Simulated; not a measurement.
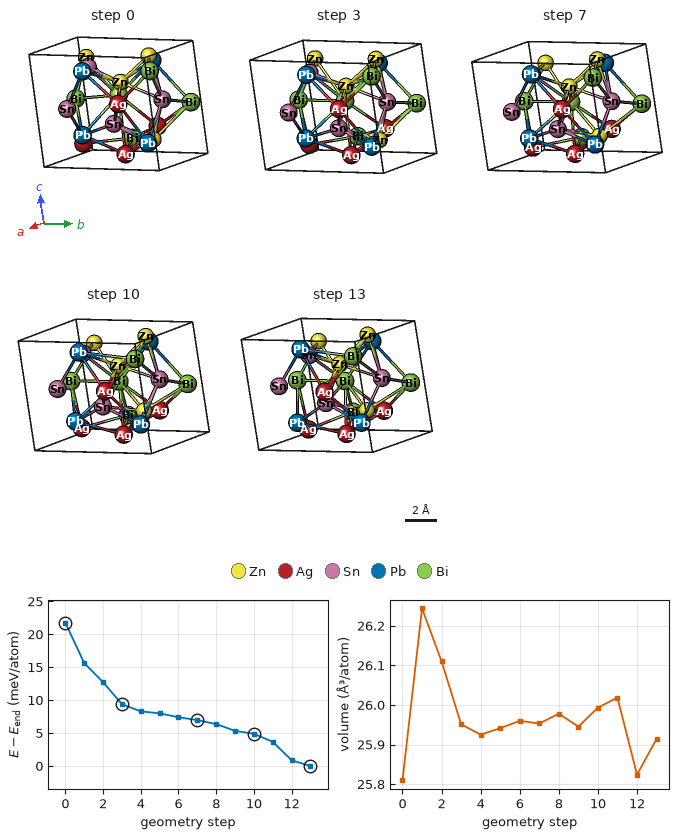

Frames of a relaxation of a crystal of ZnAgSnBiPb (a generated structure, set up in P1) (coarse preliminary run), marked on the history of the run. Style: ball-and-stick. Shown: the cell of the calculation, slightly off an axis.

Case: elements placed on the bcc lattice with unlike neighbours, relaxed further on a centred mesh.

Computed with an electronic-structure code, DFT PBE, scalar-relativistic, plane waves, PAW.

Input file:
```yaml
crystal:
  lattice:
    - [-4.9683284379, 6.1150091169, -1.7242916328]
    - [-5.5583412446, -2.4864322, 5.5986258351]
    - [1.7374944093, 6.154955577, 5.0485594885]
  atoms:
    - { symbol: Zn, position: [0.1311144791, 0.1102505266, 0.8465140712] }
    - { symbol: Zn, position: [0.5578324614, 0.7885747983, 0.2018745189] }
    - { symbol: Zn, position: [0.5840522639, 0.5803158864, 0.7088692283] }
    - { symbol: Zn, position: [0.4562204246, 0.8009544222, 0.9307937081] }
    - { symbol: Ag, position: [0.491044205, 0.499984265, 0.0522444164] }
    - { symbol: Ag, position: [0.2758063431, 0.0491397622, 0.1004568107] }
    - { symbol: Ag, position: [0.2212252193, 0.6935898166, 0.267273695] }
    - { symbol: Ag, position: [0.9207698982, 0.6841427093, 0.5683671961] }
    - { symbol: Sn, position: [0.7073140942, 0.5292399176, 0.3557204817] }
    - { symbol: Sn, position: [0.542597721, 0.9058893149, 0.5590669723] }
    - { symbol: Sn, position: [0.8070395776, 0.1827915412, 0.4921219336] }
    - { symbol: Sn, position: [0.4542451001, 0.2577530493, 0.8123778209] }
    - { symbol: Pb, position: [0.5665353821, 0.1805880743, 0.2223127883] }
    - { symbol: Pb, position: [0.905647042, 0.892216636, 0.2264378595] }
    - { symbol: Pb, position: [0.1561032796, 0.6936041855, 0.8400109309] }
    - { symbol: Pb, position: [0.8690062683, 0.3870445852, 0.8409459536] }
    - { symbol: Bi, position: [0.0896793535, 0.3994163553, 0.1313133664] }
    - { symbol: Bi, position: [0.2745783726, 0.4128588135, 0.5424485089] }
    - { symbol: Bi, position: [0.1870226901, 0.9952237184, 0.4829123252] }
    - { symbol: Bi, position: [0.8072230792, 0.9467615533, 0.8520849713] }
  symmetry: { detect: false }
basis:
  ecutwfc: 420
kpoints:
  mp_grid: { grid: [3, 3, 3] }
hamiltonian:
  xc: pbe
scf:
  occupations: { method: gaussian, width: 0.1 }
  lower_state_search: "off"
output:
  forces: true
  stress: true
  eigenvalues: true
relax:
  adjacent_minimum: "off"
  f_tol: 0.04
  max_steps: 25
  cell: { stress_tol: 0.3 }
```

Launched with:
```bash
dft run input.yaml --threads 4 --pin off --max-ram 9216MiB --backend cpu --events-out ev --progress --plain --runs-dir out
```

Q: What happens along the run?

A: The run was cut off at its time limit before the relaxation converged, so the last structure is only a point on the way. Zn2 moves most relative to the cell: 0.73 Å along [−1 −1 2]. Largest moves by element: Zn 0.73 Å, Sn 0.67 Å, Bi 0.66 Å, Pb 0.57 Å, Ag 0.54 Å. Cell: a 8.065 → 8.617 Å (+6.8 %), b 8.272 → 7.909 Å (−4.4 %), c 8.148 → 7.979 Å (−2.1 %), α 87.2° → 89.9°, β 72.0° → 73.3°, γ 87.6° → 95.5°. Volume +0.4 %. Some distances before and after: Zn4–Pb13 4.308 → 2.962 Å, Sn11–Pb13 3.352 → 4.432 Å, Zn2–Bi18 4.290 → 3.261 Å, Zn3–Bi20 3.986 → 3.012 Å. Bond angles that change, for instance: Sn12–Zn1–Bi20 175.2° → 143.5°, Ag6–Zn1–Bi19 136.8° → 107.6°, Zn1–Pb16–Ag8 127.0° → 99.0°. The space group stays P1 (No. 1). After 13 geometry steps the energy has fallen by 21.8 meV per atom. The largest force component goes from 0.24 to 0.24 eV/Å. The pressure goes from 0.71 to 0.14 GPa. From step 0 to 3: Sn11 moves most (0.33 Å), volume +0.5 %, energy −12.4 meV per atom. From step 3 to 7: Zn1 moves most (0.42 Å), energy −2.4 meV per atom. From step 7 to 10: Zn atoms move most (0.36 Å), volume +0.2 %, energy −2.1 meV per atom. From step 10 to 13: Zn3 moves most (0.46 Å), volume −0.3 %, energy −4.9 meV per atom.

| step | E − E(0), meV/atom | largest force component, eV/Å | pressure, GPa | volume, Å³/atom |
| --- | --- | --- | --- | --- |
| 0 | 0.00 | 0.2439 | 0.71 | 25.810 |
| 1 | -6.11 | 0.1327 | -0.30 | 26.244 |
| 2 | -9.03 | 0.0876 | -0.14 | 26.110 |
| 3 | -12.38 | 0.0752 | 0.06 | 25.951 |
| 4 | -13.46 | 0.0476 | 0.03 | 25.925 |
| 5 | -13.76 | 0.0794 | 0.03 | 25.942 |
| 6 | -14.35 | 0.0571 | -0.03 | 25.960 |
| 7 | -14.80 | 0.0853 | 0.02 | 25.953 |
| 8 | -15.40 | 0.0580 | -0.02 | 25.978 |
| 9 | -16.42 | 0.1010 | 0.05 | 25.945 |
| 10 | -16.87 | 0.1097 | -0.02 | 25.993 |
| 11 | -18.09 | 0.0982 | -0.10 | 26.019 |
| 12 | -20.89 | 0.0856 | 0.22 | 25.824 |
| 13 | -21.77 | 0.2442 | 0.14 | 25.914 |

The PBE cell relaxation behind this (20 atoms in its input) was stopped at its time limit after 8.1 min of wall time on 4 threads of Intel Xeon 6975P-C (Granite Rapids), with a peak memory of 2.7 GiB. The host was shared, and the program was a development build.
